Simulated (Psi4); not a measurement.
# C2H5N (SMILES C1CN1): HSE06/def2-SVPD

Aim: the vertical ionisation energy of C2H5N at HSE06/def2-SVPD, from 2 runs. 

The calculation is run with Psi4 1.11.

## (1) The molecule

The species is C2H5N (8 atoms), meant as a singlet with charge 0. As SMILES, `C1CN1`. The shape is that of a PBE0-D4/def2-TZVP optimisation.

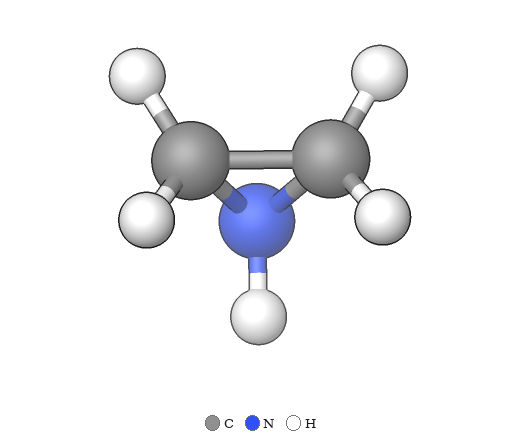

Viewed from a chosen angle; carbon grey, nitrogen blue, hydrogen white.

## (2) The energy at HSE06/def2-SVPD

Input file calc.inp:

```
memory 2200 mb

molecule geom {
  C     -0.441950     0.372860    -0.526630
  C      0.701820     0.041300     0.342680
  N     -0.646410    -0.379240     0.705850
  H     -0.523890    -0.146250    -1.476300
  H     -0.850360     1.377350    -0.521460
  H      1.130680     0.803020     0.984310
  H      1.406100    -0.705720    -0.009460
  H     -0.775990    -1.363310     0.501020
  units angstrom
  symmetry c1
}

set puream true
set e_convergence 1e-09
set d_convergence 1e-08
set scf_type pk
set dft_radial_points 99
set dft_spherical_points 590

energy('hse06/def2-SVPD')
```

Started as:

```sh
$ psi4 -i calc.inp -o calc.out -n 1
```

calc.out:

```text
Psi4 1.11 release

   => Loading Basis Set <=

    Name: DEF2-SVPD
    Role: ORBITAL
    Keyword: BASIS

         ---------------------------------------------------------
                                   SCF
                              RKS Reference
                        1 Threads,   2098 MiB Core
         ---------------------------------------------------------

  ==> Geometry <==

    Molecular point group: c1
    Full point group: C1

    Geometry (in Angstrom), charge = 0, multiplicity = 1:

       Center              X                  Y                   Z               Mass
    ------------   -----------------  -----------------  -----------------  -----------------
         C           -0.313152622386     0.381590709968    -0.692762217186    12.000000000000
         C            0.830617377614     0.050030709968     0.176547782814    12.000000000000
         N           -0.517612622386    -0.370509290032     0.539717782814    14.003074004430
         H           -0.395092622386    -0.137519290032    -1.642432217186     1.007825032230
         H           -0.721562622386     1.386080709968    -0.687592217186     1.007825032230
         H            1.259477377614     0.811750709968     0.818177782814     1.007825032230
         H            1.534897377614    -0.696989290032    -0.175592217186     1.007825032230
         H           -0.647192622386    -1.354579290032     0.334887782814     1.007825032230

  Running in c1 symmetry.

  Rotational constants: A =      0.77612  B =      0.71500  C =      0.45512 [cm^-1]
  Rotational constants: A =  23267.47811  B =  21435.12506  C =  13644.12993 [MHz]
  Nuclear repulsion =   76.577779518895539

  Charge       = 0
  Multiplicity = 1
  Electrons    = 24
  Nalpha       = 12
  Nbeta        = 12

  ==> Algorithm <==

  SCF Algorithm Type is PK.
  DIIS enabled.
  MOM disabled.
  Fractional occupation disabled.
  Guess Type is SAD.
  Energy threshold   = 1.00e-09
  Density threshold  = 1.00e-08
  Integral threshold = 1.00e-12

  ==> Primary Basis <==

  Basis Set: DEF2-SVPD
    Blend: DEF2-SVPD
    Number of shells: 44
    Number of basis functions: 100
    Number of Cartesian functions: 106
    Spherical Harmonics?: true
    Max angular momentum: 2

  ==> DFT Potential <==

   => LibXC <=

    Version 7.1.2

   => Composite Functional: HSE06 <=

    HSE06 Hyb-GGA Exchange-Correlation Functional

    Deriv               =              1
    GGA                 =           TRUE
    Meta                =          FALSE

    Exchange Hybrid     =           TRUE
    MP2 Hybrid          =          FALSE

   => Exchange Functionals <=

    1.0000   short-range part of the PBE (default w=0 gives PBEh) [omega = 0.1100]
    -0.2500   short-range part of the PBE (default w=0 gives PBEh) [omega = 0.1100]

   => Exact (HF) Exchange <=

    -0.2500            HF,LR [omega = 0.1100]
    0.2500               HF

   => Correlation Functionals <=

    1.0000   Perdew, Burke & Ernzerhof

   => LibXC Density Thresholds  <==

    XC_HYB_GGA_XC_HSE06:  1.00E-15

   => Molecular Quadrature <=

    Radial Scheme          =       TREUTLER
    Pruning Scheme         =           NONE
    Nuclear Scheme         =       TREUTLER

    Blocking Scheme        =         OCTREE
    BS radius alpha        =              1
    Pruning alpha          =              1
    Radial Points          =             99
    Spherical Points       =            590
    Total Points           =         444816
    Total Blocks           =           3161
    Max Points             =            256
    Max Functions          =            100
    Weights Tolerance      =       1.00E-15

  ==> Integral Setup <==

  Using in-core PK algorithm.
   Calculation information:
      Number of atoms:                   8
      Number of AO shells:              44
      Number of primitives:             72
      Number of atomic orbitals:       106
      Number of basis functions:       100

      Integral cutoff                 1.00e-12
      Number of threads:                 1

  Performing in-core PK
  Using 38261325 doubles for integral storage.
  We computed 490504 shell quartets total.
  Whereas there are 490545 unique shell quartets.

  Computing range-separated integrals for PK
  We computed 490504 wK shell quartets total.
  Whereas there are 490545 wK unique shell quartets.

  ==> DiskJK: Disk-Based J/K Matrices <==

    J tasked:                  Yes
    K tasked:                  Yes
    wK tasked:                 Yes
    Omega:               1.100E-01
    Memory [MiB]:              762
    Schwarz Cutoff:          1E-12

  Cached 50.0% of DFT collocation blocks in 0.613 [GiB].

  Minimum eigenvalue in the overlap matrix is 1.3752999106E-04.
  Reciprocal condition number of the overlap matrix is 1.3860369328E-05.
    Using symmetric orthogonalization.

  ==> Pre-Iterations <==

  SCF Guess: Superposition of Atomic Densities via on-the-fly atomic UHF (no occupation information).

   -------------------------
    Irrep   Nso     Nmo
   -------------------------
     A        100     100
   -------------------------
    Total     100     100
   -------------------------

  ==> Iterations <==

                        Total Energy        Delta E     RMS |[F,P]|

   @RKS iter SAD:  -133.43583939311173   -1.33436e+02   0.00000e+00
   @RKS iter   1:  -133.45857581226005   -2.27364e-02   6.52905e-03 DIIS/ADIIS
   @RKS iter   2:  -133.25745737914013    2.01118e-01   9.11612e-03 DIIS/ADIIS
   @RKS iter   3:  -133.68237869510247   -4.24921e-01   8.88186e-04 DIIS/ADIIS
   @RKS iter   4:  -133.68463337073999   -2.25468e-03   5.37928e-04 DIIS/ADIIS
   @RKS iter   5:  -133.68591318102378   -1.27981e-03   5.48661e-05 DIIS
   @RKS iter   6:  -133.68592628082251   -1.30998e-05   5.50135e-06 DIIS
   @RKS iter   7:  -133.68592641220533   -1.31383e-07   1.68166e-06 DIIS
   @RKS iter   8:  -133.68592642729018   -1.50849e-08   1.03233e-07 DIIS
   @RKS iter   9:  -133.68592642733881   -4.86295e-11   2.10318e-08 DIIS
   @RKS iter  10:  -133.68592642732486    1.39551e-11   2.59243e-09 DIIS
  Energy and wave function converged.

  ==> Post-Iterations <==

   Electrons on quadrature grid:
      Ntotal   =   23.9999981542 ; deviation = -1.846e-06

    Orbital Energies [Eh]
    ---------------------

    Doubly Occupied:

       1A    -14.376863     2A    -10.246667     3A    -10.246376
       4A     -0.967661     5A     -0.656890     6A     -0.613728
       7A     -0.524880     8A     -0.472044     9A     -0.371881
      10A     -0.349385    11A     -0.336016    12A     -0.251472

    Virtual:

      13A      0.021202    14A      0.047122    15A      0.049638
      16A      0.079054    17A      0.106541    18A      0.117225
      19A      0.138218    20A      0.152125    21A      0.180190
      22A      0.187357    23A      0.190445    24A      0.203092
      25A      0.221353    26A      0.242844    27A      0.252453
      28A      0.277192    29A      0.291357    30A      0.310502
      31A      0.327475    32A      0.337815    33A      0.354540
      34A      0.363001    35A      0.390096    36A      0.397277
      37A      0.405368    38A      0.412040    39A      0.418453
      40A      0.421487    41A      0.456618    42A      0.460539
      43A      0.463646    44A      0.470841    45A      0.491763
      46A      0.516413    47A      0.543093    48A      0.563525
      49A      0.581231    50A      0.616866    51A      0.627777
      52A      0.654318    53A      0.766094    54A      0.778328
      55A      0.861225    56A      0.866432    57A      0.903502
      58A      0.934880    59A      0.974313    60A      1.005002
      61A      1.010341    62A      1.080203    63A      1.101508
      64A      1.139314    65A      1.189306    66A      1.250630
      67A      1.330654    68A      1.434302    69A      1.469365
      70A      1.511236    71A      1.587943    72A      1.613654
      73A      1.651062    74A      1.714509    75A      1.771034
      76A      1.793442    77A      1.834873    78A      1.871816
      79A      1.953867    80A      1.978827    81A      1.990328
      82A      2.115220    83A      2.122421    84A      2.170319
      85A      2.187630    86A      2.215859    87A      2.304983
      88A      2.415979    89A      2.481367    90A      2.501249
      91A      2.705742    92A      2.738452    93A      2.813169
      94A      2.908103    95A      2.956225    96A      3.055940
      97A      3.104672    98A      3.158789    99A      3.252000
     100A      3.492908

    Final Occupation by Irrep:
              A
    DOCC [    12 ]
    NA   [    12 ]
    NB   [    12 ]

  @RKS Final Energy:  -133.68592642732486

   => Energetics <=

    Nuclear Repulsion Energy =             76.5777795188955395
    One-Electron Energy =                -330.7755477891373630
    Two-Electron Energy =                 135.6539894376161612
    DFT Exchange-Correlation Energy =     -15.1421475946991961
    Empirical Dispersion Energy =           0.0000000000000000
    VV10 Nonlocal Energy =                  0.0000000000000000
    Total Energy =                       -133.6859264273248584

Computation Completed

Properties will be evaluated at   0.000000,   0.000000,   0.000000 [a0]

Properties computed using the SCF density matrix

 Multipole Moments:

 ------------------------------------------------------------------------------------
     Multipole            Electronic (a.u.)      Nuclear  (a.u.)        Total (a.u.)
 ------------------------------------------------------------------------------------

 L = 1.  Multiply by 2.5417464519 to convert [e a0] to [Debye]
 Dipole X            :         -0.6443271            0.9675909            0.3232638
 Dipole Y            :         -0.2560046            0.0092730           -0.2467316
 Dipole Z            :          0.7501144           -1.2695430           -0.5194286
 Magnitude           :                                                    0.6596833

 ------------------------------------------------------------------------------------

	total time  =         27 seconds =       0.45 minutes

    Psi4 run time: 0:00:27.16
```

Run time: 28 s. Hardware: 1 thread of Intel Xeon 6975P-C (Granite Rapids), shared host; peak memory 1.1 GiB.

(Part 1 of 2 ends here.)
